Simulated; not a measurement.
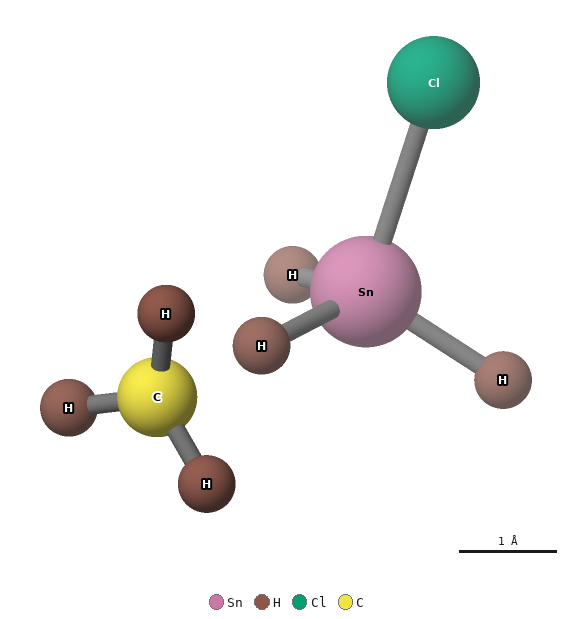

Figure 1. The input geometry (ball-and-stick view, seen at a tilt). Sticks mark near contacts. Bond lengths as drawn: Cl–Sn 2.37 Å, C–H 1.08 Å and H–Sn 1.71 to 1.78 Å.

# CH6ClSn: molecular dynamics (part 1 of 5)

CH6ClSn, multiplicity 2, computed with UKS BHLYP/def2-SVP.

It belongs to a series of runs on one base structure; here: dynamics from the highest image of the converged band.

**What the program printed**
```
Engine: dft, aarch64-unknown-linux-gnu
Functional definition: BHLYP
  parameter a = 0.5
  exchange = (1 - a)*b88_x + a*exact_x
  correlation = lyp_c
1033 factors; integrals over basis functions are off by at most 3.6e-4 eV
mean field evaluation 1: about -19476.5778 eV, gradient 2.3e1 eV
mean field evaluation 2: about -19477.1260 eV, gradient 2.1e1 eV
mean field evaluation 4: about -19479.7363 eV, gradient 7.1e-1 eV
mean field evaluation 8: about -19479.7886 eV, gradient 5.1e-2 eV
mean field evaluation 16: about -19479.7887 eV, gradient 1.3e-4 eV
mean field -19479.78867575 eV, -715.8690299587 hartree, gradient 1.5e-5 eV, S^2 0.762488; 0 other end points of the search recorded, 0 dependent functions left out
the calculation of the forces begins
reference -19479.78886676 eV, -715.8690369783 hartree; 26, 25 occupied and 62, 63 virtual orbitals, 1033 factors
md step     0: t =     0.00 fs  T =   300.0 K  F+E_penalty+E_count = -19479.78867575 eV  E_kin = 0.271446 eV  conserved = -19479.51722975 eV  (31 SCF iters)
these checks for a lower state are left out or cut short: starts, cluster_reference, orbital_swaps, neighbouring_geometries, increment
1033 factors; integrals over basis functions are off by at most 3.7e-4 eV
mean field -19479.78487866 eV, -715.8688904183 hartree, gradient 1.3e-5 eV, S^2 0.761829; 0 other end points of the search recorded, 0 dependent functions left out
the calculation of the forces begins
reference -19479.78506989 eV, -715.8688974458 hartree; 26, 25 occupied and 62, 63 virtual orbitals, 1033 factors
md step     1: t =     0.50 fs  T =   295.8 K  F+E_penalty+E_count = -19479.78487866 eV  E_kin = 0.267684 eV  conserved = -19479.51719475 eV  (35 SCF iters)
[... from here on the SCF iterations and repeated set-up lines of each step are left out, up to the last step ...]
md step     2: t =     1.00 fs  T =   283.7 K  F+E_penalty+E_count = -19479.77374311 eV  E_kin = 0.256671 eV  conserved = -19479.51707171 eV  (35 SCF iters)
md step     3: t =     1.50 fs  T =   265.6 K  F+E_penalty+E_count = -19479.75726335 eV  E_kin = 0.240361 eV  conserved = -19479.51690281 eV  (34 SCF iters)
md step     4: t =     2.00 fs  T =   244.7 K  F+E_penalty+E_count = -19479.73817025 eV  E_kin = 0.221436 eV  conserved = -19479.51673381 eV  (36 SCF iters)
md step     5: t =     2.50 fs  T =   223.9 K  F+E_penalty+E_count = -19479.71920484 eV  E_kin = 0.202602 eV  conserved = -19479.51660244 eV  (36 SCF iters)
md step     6: t =     3.00 fs  T =   205.5 K  F+E_penalty+E_count = -19479.70251040 eV  E_kin = 0.185978 eV  conserved = -19479.51653205 eV  (30 SCF iters)
md step     7: t =     3.50 fs  T =   190.9 K  F+E_penalty+E_count = -19479.68925355 eV  E_kin = 0.172725 eV  conserved = -19479.51652886 eV  (29 SCF iters)
md step     8: t =     4.00 fs  T =   180.1 K  F+E_penalty+E_count = -19479.67952359 eV  E_kin = 0.162942 eV  conserved = -19479.51658168 eV  (30 SCF iters)
md step     9: t =     4.50 fs  T =   172.2 K  F+E_penalty+E_count = -19479.67251532 eV  E_kin = 0.155851 eV  conserved = -19479.51666397 eV  (29 SCF iters)
md step    10: t =     5.00 fs  T =   166.0 K  F+E_penalty+E_count = -19479.66695858 eV  E_kin = 0.150219 eV  conserved = -19479.51673926 eV  (30 SCF iters)
md step    11: t =     5.50 fs  T =   160.2 K  F+E_penalty+E_count = -19479.66169864 eV  E_kin = 0.144927 eV  conserved = -19479.51677149 eV  (30 SCF iters)
md step    12: t =     6.00 fs  T =   154.2 K  F+E_penalty+E_count = -19479.65625499 eV  E_kin = 0.139515 eV  conserved = -19479.51674047 eV  (29 SCF iters)
md step    13: t =     6.50 fs  T =   148.6 K  F+E_penalty+E_count = -19479.65112298 eV  E_kin = 0.134467 eV  conserved = -19479.51665567 eV  (29 SCF iters)
md step    14: t =     7.00 fs  T =   144.8 K  F+E_penalty+E_count = -19479.64761213 eV  E_kin = 0.131052 eV  conserved = -19479.51655963 eV  (29 SCF iters)
md step    15: t =     7.50 fs  T =   144.4 K  F+E_penalty+E_count = -19479.64718546 eV  E_kin = 0.130674 eV  conserved = -19479.51651180 eV  (28 SCF iters)
md step    16: t =     8.00 fs  T =   148.1 K  F+E_penalty+E_count = -19479.65055118 eV  E_kin = 0.133993 eV  conserved = -19479.51655799 eV  (27 SCF iters)
md step    17: t =     8.50 fs  T =   155.0 K  F+E_penalty+E_count = -19479.65697561 eV  E_kin = 0.140274 eV  conserved = -19479.51670112 eV  (27 SCF iters)
md step    18: t =     9.00 fs  T =   162.8 K  F+E_penalty+E_count = -19479.66424433 eV  E_kin = 0.147348 eV  conserved = -19479.51689612 eV  (36 SCF iters)
md step    19: t =     9.50 fs  T =   168.3 K  F+E_penalty+E_count = -19479.66935182 eV  E_kin = 0.152280 eV  conserved = -19479.51707143 eV  (30 SCF iters)
md step    20: t =    10.00 fs  T =   168.5 K  F+E_penalty+E_count = -19479.66959250 eV  E_kin = 0.152429 eV  conserved = -19479.51716367 eV  (34 SCF iters)
md step    21: t =    10.50 fs  T =   161.8 K  F+E_penalty+E_count = -19479.66353683 eV  E_kin = 0.146393 eV  conserved = -19479.51714339 eV  (34 SCF iters)
md step    22: t =    11.00 fs  T =   148.6 K  F+E_penalty+E_count = -19479.65150050 eV  E_kin = 0.134480 eV  conserved = -19479.51702047 eV  (35 SCF iters)
md step    23: t =    11.50 fs  T =   131.0 K  F+E_penalty+E_count = -19479.63540724 eV  E_kin = 0.118573 eV  conserved = -19479.51683400 eV  (28 SCF iters)
md step    24: t =    12.00 fs  T =   112.2 K  F+E_penalty+E_count = -19479.61818932 eV  E_kin = 0.101554 eV  conserved = -19479.51663554 eV  (29 SCF iters)
md step    25: t =    12.50 fs  T =    95.6 K  F+E_penalty+E_count = -19479.60297799 eV  E_kin = 0.086504 eV  conserved = -19479.51647434 eV  (28 SCF iters)
md step    26: t =    13.00 fs  T =    83.9 K  F+E_penalty+E_count = -19479.59232190 eV  E_kin = 0.075935 eV  conserved = -19479.51638663 eV  (28 SCF iters)
md step    27: t =    13.50 fs  T =    78.7 K  F+E_penalty+E_count = -19479.58760856 eV  E_kin = 0.071219 eV  conserved = -19479.51638942 eV  (28 SCF iters)
md step    28: t =    14.00 fs  T =    79.9 K  F+E_penalty+E_count = -19479.58879432 eV  E_kin = 0.072317 eV  conserved = -19479.51647749 eV  (29 SCF iters)
md step    29: t =    14.50 fs  T =    86.1 K  F+E_penalty+E_count = -19479.59448964 eV  E_kin = 0.077865 eV  conserved = -19479.51662420 eV  (28 SCF iters)
md step    30: t =    15.00 fs  T =    94.6 K  F+E_penalty+E_count = -19479.60238760 eV  E_kin = 0.085602 eV  conserved = -19479.51678596 eV  (28 SCF iters)
md step    31: t =    15.50 fs  T =   102.8 K  F+E_penalty+E_count = -19479.60995679 eV  E_kin = 0.093044 eV  conserved = -19479.51691234 eV  (29 SCF iters)
md step    32: t =    16.00 fs  T =   108.6 K  F+E_penalty+E_count = -19479.61523512 eV  E_kin = 0.098274 eV  conserved = -19479.51696085 eV  (29 SCF iters)
md step    33: t =    16.50 fs  T =   111.1 K  F+E_penalty+E_count = -19479.61748390 eV  E_kin = 0.100569 eV  conserved = -19479.51691458 eV  (29 SCF iters)
md step    34: t =    17.00 fs  T =   111.2 K  F+E_penalty+E_count = -19479.61743502 eV  E_kin = 0.100641 eV  conserved = -19479.51679370 eV  (30 SCF iters)
md step    35: t =    17.50 fs  T =   110.9 K  F+E_penalty+E_count = -19479.61696452 eV  E_kin = 0.100313 eV  conserved = -19479.51665190 eV  (29 SCF iters)
md step    36: t =    18.00 fs  T =   112.4 K  F+E_penalty+E_count = -19479.61826231 eV  E_kin = 0.101709 eV  conserved = -19479.51655337 eV  (30 SCF iters)
md step    37: t =    18.50 fs  T =   117.5 K  F+E_penalty+E_count = -19479.62284868 eV  E_kin = 0.106307 eV  conserved = -19479.51654151 eV  (29 SCF iters)
md step    38: t =    19.00 fs  T =   126.3 K  F+E_penalty+E_count = -19479.63091117 eV  E_kin = 0.114293 eV  conserved = -19479.51661787 eV  (30 SCF iters)
md step    39: t =    19.50 fs  T =   137.6 K  F+E_penalty+E_count = -19479.64127768 eV  E_kin = 0.124533 eV  conserved = -19479.51674443 eV  (29 SCF iters)
md step    40: t =    20.00 fs  T =   149.3 K  F+E_penalty+E_count = -19479.65199014 eV  E_kin = 0.135123 eV  conserved = -19479.51686684 eV  (31 SCF iters)
md step    41: t =    20.50 fs  T =   159.4 K  F+E_penalty+E_count = -19479.66114086 eV  E_kin = 0.144201 eV  conserved = -19479.51693999 eV  (29 SCF iters)
md step    42: t =    21.00 fs  T =   166.5 K  F+E_penalty+E_count = -19479.66757821 eV  E_kin = 0.150635 eV  conserved = -19479.51694346 eV  (29 SCF iters)
md step    43: t =    21.50 fs  T =   170.6 K  F+E_penalty+E_count = -19479.67123748 eV  E_kin = 0.154355 eV  conserved = -19479.51688297 eV  (29 SCF iters)
md step    44: t =    22.00 fs  T =   172.7 K  F+E_penalty+E_count = -19479.67306300 eV  E_kin = 0.156280 eV  conserved = -19479.51678318 eV  (29 SCF iters)
md step    45: t =    22.50 fs  T =   174.6 K  F+E_penalty+E_count = -19479.67462577 eV  E_kin = 0.157948 eV  conserved = -19479.51667765 eV  (28 SCF iters)
md step    46: t =    23.00 fs  T =   177.9 K  F+E_penalty+E_count = -19479.67759053 eV  E_kin = 0.160990 eV  conserved = -19479.51660041 eV  (28 SCF iters)
md step    47: t =    23.50 fs  T =   184.1 K  F+E_penalty+E_count = -19479.68317604 eV  E_kin = 0.166598 eV  conserved = -19479.51657790 eV  (27 SCF iters)
md step    48: t =    24.00 fs  T =   193.5 K  F+E_penalty+E_count = -19479.69173606 eV  E_kin = 0.175113 eV  conserved = -19479.51662287 eV  (27 SCF iters)
md step    49: t =    24.50 fs  T =   205.4 K  F+E_penalty+E_count = -19479.70256157 eV  E_kin = 0.185832 eV  conserved = -19479.51672997 eV  (26 SCF iters)
md step    50: t =    25.00 fs  T =   217.8 K  F+E_penalty+E_count = -19479.71397320 eV  E_kin = 0.197099 eV  conserved = -19479.51687459 eV  (26 SCF iters)
md step    51: t =    25.50 fs  T =   228.4 K  F+E_penalty+E_count = -19479.72371727 eV  E_kin = 0.206701 eV  conserved = -19479.51701649 eV  (27 SCF iters)
md step    52: t =    26.00 fs  T =   234.8 K  F+E_penalty+E_count = -19479.72959883 eV  E_kin = 0.212488 eV  conserved = -19479.51711061 eV  (35 SCF iters)
md step    53: t =    26.50 fs  T =   235.5 K  F+E_penalty+E_count = -19479.73018551 eV  E_kin = 0.213064 eV  conserved = -19479.51712132 eV  (36 SCF iters)
md step    54: t =    27.00 fs  T =   230.2 K  F+E_penalty+E_count = -19479.72534825 eV  E_kin = 0.208310 eV  conserved = -19479.51703830 eV  (36 SCF iters)
md step    55: t =    27.50 fs  T =   220.5 K  F+E_penalty+E_count = -19479.71640629 eV  E_kin = 0.199522 eV  conserved = -19479.51688421 eV  (36 SCF iters)
md step    56: t =    28.00 fs  T =   209.0 K  F+E_penalty+E_count = -19479.70576970 eV  E_kin = 0.189062 eV  conserved = -19479.51670722 eV  (36 SCF iters)
md step    57: t =    28.50 fs  T =   198.5 K  F+E_penalty+E_count = -19479.69619112 eV  E_kin = 0.179629 eV  conserved = -19479.51656196 eV  (28 SCF iters)
md step    58: t =    29.00 fs  T =   191.7 K  F+E_penalty+E_count = -19479.68992431 eV  E_kin = 0.173437 eV  conserved = -19479.51648715 eV  (28 SCF iters)
md step    59: t =    29.50 fs  T =   189.7 K  F+E_penalty+E_count = -19479.68812471 eV  E_kin = 0.171631 eV  conserved = -19479.51649323 eV  (28 SCF iters)
md step    60: t =    30.00 fs  T =   192.4 K  F+E_penalty+E_count = -19479.69068082 eV  E_kin = 0.174116 eV  conserved = -19479.51656475 eV  (29 SCF iters)
md step    61: t =    30.50 fs  T =   198.7 K  F+E_penalty+E_count = -19479.69644970 eV  E_kin = 0.179778 eV  conserved = -19479.51667131 eV  (30 SCF iters)
md step    62: t =    31.00 fs  T =   206.6 K  F+E_penalty+E_count = -19479.70373201 eV  E_kin = 0.186953 eV  conserved = -19479.51677942 eV  (29 SCF iters)
md step    63: t =    31.50 fs  T =   214.3 K  F+E_penalty+E_count = -19479.71080163 eV  E_kin = 0.193940 eV  conserved = -19479.51686114 eV  (29 SCF iters)
md step    64: t =    32.00 fs  T =   220.4 K  F+E_penalty+E_count = -19479.71634911 eV  E_kin = 0.199450 eV  conserved = -19479.51689945 eV  (29 SCF iters)
md step    65: t =    32.50 fs  T =   224.2 K  F+E_penalty+E_count = -19479.71974809 eV  E_kin = 0.202856 eV  conserved = -19479.51689166 eV  (29 SCF iters)
md step    66: t =    33.00 fs  T =   225.7 K  F+E_penalty+E_count = -19479.72109517 eV  E_kin = 0.204246 eV  conserved = -19479.51684929 eV  (29 SCF iters)
md step    67: t =    33.50 fs  T =   225.7 K  F+E_penalty+E_count = -19479.72103001 eV  E_kin = 0.204237 eV  conserved = -19479.51679321 eV  (28 SCF iters)
md step    68: t =    34.00 fs  T =   225.1 K  F+E_penalty+E_count = -19479.72040607 eV  E_kin = 0.203659 eV  conserved = -19479.51674667 eV  (27 SCF iters)
md step    69: t =    34.50 fs  T =   224.6 K  F+E_penalty+E_count = -19479.71992641 eV  E_kin = 0.203199 eV  conserved = -19479.51672749 eV  (26 SCF iters)
md step    70: t =    35.00 fs  T =   224.5 K  F+E_penalty+E_count = -19479.71986805 eV  E_kin = 0.203126 eV  conserved = -19479.51674186 eV  (27 SCF iters)
md step    71: t =    35.50 fs  T =   224.6 K  F+E_penalty+E_count = -19479.71998826 eV  E_kin = 0.203206 eV  conserved = -19479.51678231 eV  (30 SCF iters)
md step    72: t =    36.00 fs  T =   224.1 K  F+E_penalty+E_count = -19479.71964512 eV  E_kin = 0.202815 eV  conserved = -19479.51683005 eV  (30 SCF iters)
md step    73: t =    36.50 fs  T =   222.4 K  F+E_penalty+E_count = -19479.71809358 eV  E_kin = 0.201232 eV  conserved = -19479.51686162 eV  (30 SCF iters)
md step    74: t =    37.00 fs  T =   218.8 K  F+E_penalty+E_count = -19479.71485214 eV  E_kin = 0.197994 eV  conserved = -19479.51685797 eV  (30 SCF iters)
md step    75: t =    37.50 fs  T =   213.5 K  F+E_penalty+E_count = -19479.70999864 eV  E_kin = 0.193186 eV  conserved = -19479.51681234 eV  (29 SCF iters)
md step    76: t =    38.00 fs  T =   207.3 K  F+E_penalty+E_count = -19479.70427146 eV  E_kin = 0.187538 eV  conserved = -19479.51673392 eV  (29 SCF iters)
md step    77: t =    38.50 fs  T =   201.5 K  F+E_penalty+E_count = -19479.69892375 eV  E_kin = 0.182279 eV  conserved = -19479.51664456 eV  (30 SCF iters)
md step    78: t =    39.00 fs  T =   197.6 K  F+E_penalty+E_count = -19479.69537883 eV  E_kin = 0.178808 eV  conserved = -19479.51657120 eV  (29 SCF iters)
md step    79: t =    39.50 fs  T =   197.0 K  F+E_penalty+E_count = -19479.69480604 eV  E_kin = 0.178269 eV  conserved = -19479.51653708 eV  (29 SCF iters)
md step    80: t =    40.00 fs  T =   200.3 K  F+E_penalty+E_count = -19479.69775269 eV  E_kin = 0.181198 eV  conserved = -19479.51655518 eV  (30 SCF iters)
md step    81: t =    40.50 fs  T =   207.0 K  F+E_penalty+E_count = -19479.70393926 eV  E_kin = 0.187315 eV  conserved = -19479.51662410 eV  (28 SCF iters)
md step    82: t =    41.00 fs  T =   216.1 K  F+E_penalty+E_count = -19479.71228477 eV  E_kin = 0.195558 eV  conserved = -19479.51672673 eV  (30 SCF iters)
md step    83: t =    41.50 fs  T =   225.8 K  F+E_penalty+E_count = -19479.72117999 eV  E_kin = 0.204346 eV  conserved = -19479.51683371 eV  (29 SCF iters)
md step    84: t =    42.00 fs  T =   234.3 K  F+E_penalty+E_count = -19479.72895081 eV  E_kin = 0.212038 eV  conserved = -19479.51691233 eV  (29 SCF iters)
md step    85: t =    42.50 fs  T =   240.3 K  F+E_penalty+E_count = -19479.73436824 eV  E_kin = 0.217430 eV  conserved = -19479.51693862 eV  (28 SCF iters)
md step    86: t =    43.00 fs  T =   243.3 K  F+E_penalty+E_count = -19479.73702053 eV  E_kin = 0.220114 eV  conserved = -19479.51690673 eV  (27 SCF iters)
md step    87: t =    43.50 fs  T =   243.8 K  F+E_penalty+E_count = -19479.73740893 eV  E_kin = 0.220579 eV  conserved = -19479.51682979 eV  (27 SCF iters)
md step    88: t =    44.00 fs  T =   243.2 K  F+E_penalty+E_count = -19479.73674514 eV  E_kin = 0.220011 eV  conserved = -19479.51673419 eV  (28 SCF iters)
md step    89: t =    44.50 fs  T =   243.0 K  F+E_penalty+E_count = -19479.73653869 eV  E_kin = 0.219889 eV  conserved = -19479.51665018 eV  (28 SCF iters)
md step    90: t =    45.00 fs  T =   244.8 K  F+E_penalty+E_count = -19479.73811990 eV  E_kin = 0.221517 eV  conserved = -19479.51660250 eV  (28 SCF iters)
md step    91: t =    45.50 fs  T =   249.4 K  F+E_penalty+E_count = -19479.74224241 eV  E_kin = 0.225637 eV  conserved = -19479.51660524 eV  (27 SCF iters)
md step    92: t =    46.00 fs  T =   256.6 K  F+E_penalty+E_count = -19479.74886156 eV  E_kin = 0.232203 eV  conserved = -19479.51665815 eV  (28 SCF iters)
md step    93: t =    46.50 fs  T =   265.7 K  F+E_penalty+E_count = -19479.75713671 eV  E_kin = 0.240389 eV  conserved = -19479.51674770 eV  (27 SCF iters)
md step    94: t =    47.00 fs  T =   275.0 K  F+E_penalty+E_count = -19479.76564685 eV  E_kin = 0.248796 eV  conserved = -19479.51685042 eV  (27 SCF iters)
md step    95: t =    47.50 fs  T =   282.7 K  F+E_penalty+E_count = -19479.77276383 eV  E_kin = 0.255825 eV  conserved = -19479.51693864 eV  (27 SCF iters)
md step    96: t =    48.00 fs  T =   287.5 K  F+E_penalty+E_count = -19479.77709034 eV  E_kin = 0.260103 eV  conserved = -19479.51698754 eV  (28 SCF iters)
md step    97: t =    48.50 fs  T =   288.3 K  F+E_penalty+E_count = -19479.77785095 eV  E_kin = 0.260869 eV  conserved = -19479.51698168 eV  (27 SCF iters)
md step    98: t =    49.00 fs  T =   285.4 K  F+E_penalty+E_count = -19479.77512819 eV  E_kin = 0.258207 eV  conserved = -19479.51692100 eV  (28 SCF iters)
md step    99: t =    49.50 fs  T =   279.7 K  F+E_penalty+E_count = -19479.76985661 eV  E_kin = 0.253033 eV  conserved = -19479.51682324 eV  (27 SCF iters)
md step   100: t =    50.00 fs  T =   272.8 K  F+E_penalty+E_count = -19479.76354052 eV  E_kin = 0.246820 eV  conserved = -19479.51672063 eV  (27 SCF iters)
md step   101: t =    50.50 fs  T =   266.5 K  F+E_penalty+E_count = -19479.75775106 eV  E_kin = 0.241102 eV  conserved = -19479.51664927 eV  (27 SCF iters)
md step   102: t =    51.00 fs  T =   261.9 K  F+E_penalty+E_count = -19479.75357391 eV  E_kin = 0.236941 eV  conserved = -19479.51663258 eV  (27 SCF iters)
md step   103: t =    51.50 fs  T =   259.3 K  F+E_penalty+E_count = -19479.75125656 eV  E_kin = 0.234588 eV  conserved = -19479.51666813 eV  (28 SCF iters)
md step   104: t =    52.00 fs  T =   258.1 K  F+E_penalty+E_count = -19479.75025003 eV  E_kin = 0.233522 eV  conserved = -19479.51672762 eV  (30 SCF iters)
md step   105: t =    52.50 fs  T =   257.4 K  F+E_penalty+E_count = -19479.74964089 eV  E_kin = 0.232869 eV  conserved = -19479.51677196 eV  (29 SCF iters)
md step   106: t =    53.00 fs  T =   256.4 K  F+E_penalty+E_count = -19479.74874693 eV  E_kin = 0.231975 eV  conserved = -19479.51677220 eV  (29 SCF iters)
md step   107: t =    53.50 fs  T =   255.1 K  F+E_penalty+E_count = -19479.74756391 eV  E_kin = 0.230841 eV  conserved = -19479.51672299 eV  (29 SCF iters)
md step   108: t =    54.00 fs  T =   254.4 K  F+E_penalty+E_count = -19479.74685593 eV  E_kin = 0.230214 eV  conserved = -19479.51664230 eV  (30 SCF iters)
md step   109: t =    54.50 fs  T =   255.7 K  F+E_penalty+E_count = -19479.74788309 eV  E_kin = 0.231322 eV  conserved = -19479.51656145 eV  (29 SCF iters)
md step   110: t =    55.00 fs  T =   260.2 K  F+E_penalty+E_count = -19479.75191661 eV  E_kin = 0.235405 eV  conserved = -19479.51651184 eV  (29 SCF iters)
md step   111: t =    55.50 fs  T =   268.8 K  F+E_penalty+E_count = -19479.75974344 eV  E_kin = 0.243228 eV  conserved = -19479.51651503 eV  (28 SCF iters)
md step   112: t =    56.00 fs  T =   281.5 K  F+E_penalty+E_count = -19479.77131969 eV  E_kin = 0.254742 eV  conserved = -19479.51657766 eV  (29 SCF iters)
md step   113: t =    56.50 fs  T =   297.3 K  F+E_penalty+E_count = -19479.78565757 eV  E_kin = 0.268966 eV  conserved = -19479.51669120 eV  (28 SCF iters)
md step   114: t =    57.00 fs  T =   314.0 K  F+E_penalty+E_count = -19479.80095849 eV  E_kin = 0.284124 eV  conserved = -19479.51683404 eV  (28 SCF iters)
md step   115: t =    57.50 fs  T =   329.3 K  F+E_penalty+E_count = -19479.81495915 eV  E_kin = 0.297984 eV  conserved = -19479.51697556 eV  (28 SCF iters)
md step   116: t =    58.00 fs  T =   340.8 K  F+E_penalty+E_count = -19479.82542468 eV  E_kin = 0.308343 eV  conserved = -19479.51708124 eV  (27 SCF iters)
md step   117: t =    58.50 fs  T =   346.6 K  F+E_penalty+E_count = -19479.83069838 eV  E_kin = 0.313578 eV  conserved = -19479.51712066 eV  (28 SCF iters)
```

Cost: the BHLYP/def2-SVP dynamics run behind this (9 atoms in its input) took 5.2 min (wall time) on 4 threads of Arm Neoverse V2, with a peak memory of 0.26 GiB. Launch command: `dft run input.yaml --threads 4 --pin off --max-ram 5120MiB --backend cpu --events-out ev --progress --plain --runs-dir out`. The host was shared, and the program was a development build.
